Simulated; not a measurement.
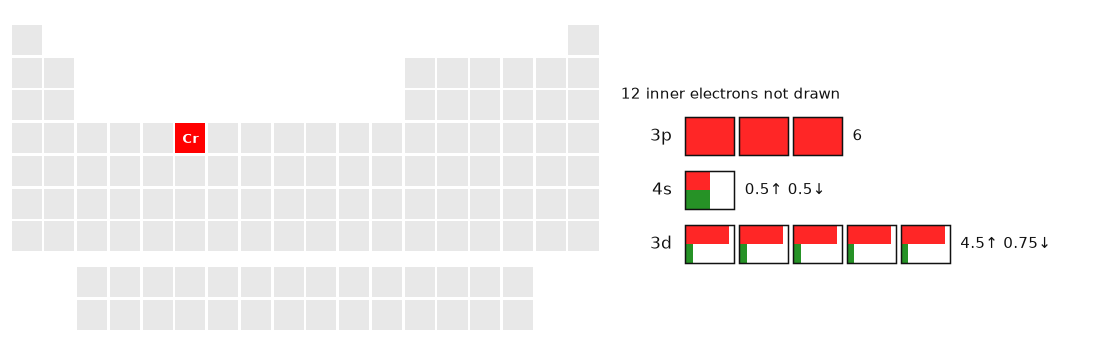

*Left, the place of chromium in the periodic table; right, the outer shells as the input fills them: a box for each of the 2l + 1 orbitals, shaded by the share of the shell that is filled, up spin in the upper half and down spin in the lower, with the electron count at the right.*

## Atomic calculation, with input and output: Cr (charge -0.25)

Cr (charge -0.25), configuration [Ar] 4s0.5 4s0.5 3d4.5 3d0.75. Level asked for: scalar-relativistic Kohn-Sham, r2SCAN, spin-polarised, spherical densities, finite nucleus (a radial solver).

Input file:
```
Z 24
configuration [Ar] 4s0.5 4s0.5 3d4.5 3d0.75
relativity scalar-relativistic
functional r2scan,r2scan
spin polarised
nucleus finite rms 3.6452 fm
c 137.035999084
```

Energies in input and log are in hartree, lengths in bohr (the nuclear radius in fm).

The program's output:
```
1s      1   1.0000        -216.29961628
2s      1   1.0000         -24.67567982
2p      1   3.0000         -20.68938238
3s      1   1.0000          -2.82105413
3p      1   3.0000          -1.73954321
4s      1   0.5000          -0.13877624
3d      1   4.5000          -0.12399884
1s      2   1.0000        -216.30026253
2s      2   1.0000         -24.62710997
2p      2   3.0000         -20.65214775
3s      2   1.0000          -2.68559228
3p      2   3.0000          -1.60363162
4s      2   0.5000          -0.10705501
Etot 5.149715550052622e+21
Ekin 551522338903.0978
Encl -2858321007721.6978
Eh 5.149715751488625e+21
Exc -199129203581657.44
err 6009860657328515.0
it 19
```

Outcome:

- outcome: not converged
- total energy: 5149715550052622008320.0000 hartree
- kinetic energy: 551522338903.0978 hartree
- electron–nucleus energy: −2858321007721.6978 hartree
- Hartree energy: 5149715751488624525312.0000 hartree
- exchange–correlation energy: −199129203581657.4375 hartree
- SCF iterations: 19
- hardware: 1 CPU thread, shared host

Diagnosis:

The run did not meet its convergence test in 19 iterations, so its last values are not results.

Run time: the run behind this lasted 0.31 s of wall time on one thread (processor not recorded).
